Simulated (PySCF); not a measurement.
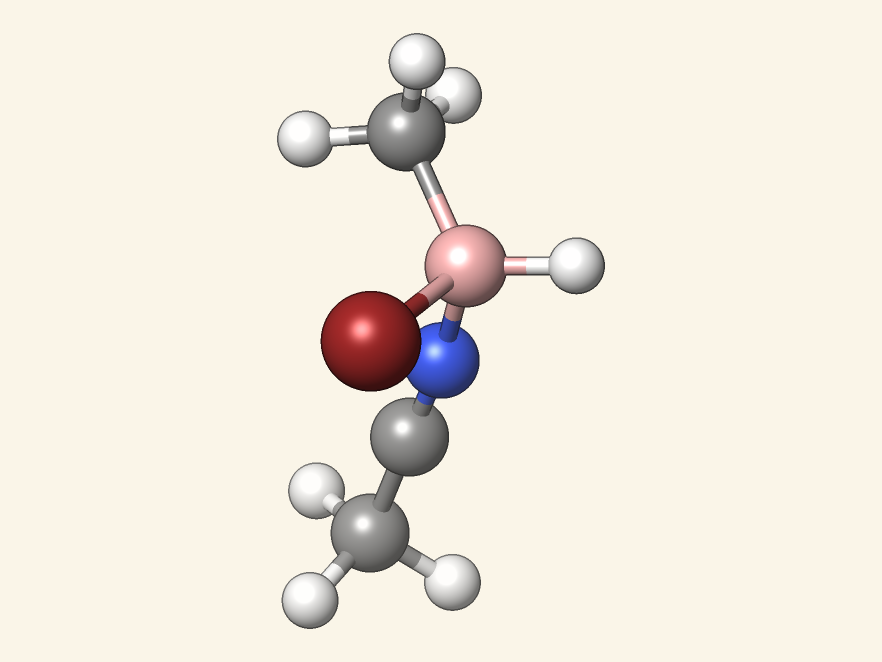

Ball-and-stick drawing of a structure. Colours: carbon grey, nitrogen blue, boron pink, bromine red, hydrogen white.

The computed structure is the end point of a GFN2-xTB optimisation. No frequency run is at hand to confirm it as a minimum.

**Which formula does it have?**

C₃H₇BBrN, 13 atoms: 3 carbon, 7 hydrogen, 1 boron, 1 bromine and 1 nitrogen.

**Does it have rings?**

It has no ring.

Time and hardware: the TDDFT CAM-B3LYP/def2-SVPD run behind this (13 atoms in its input) took 28 s of wall time on one thread (processor not recorded).
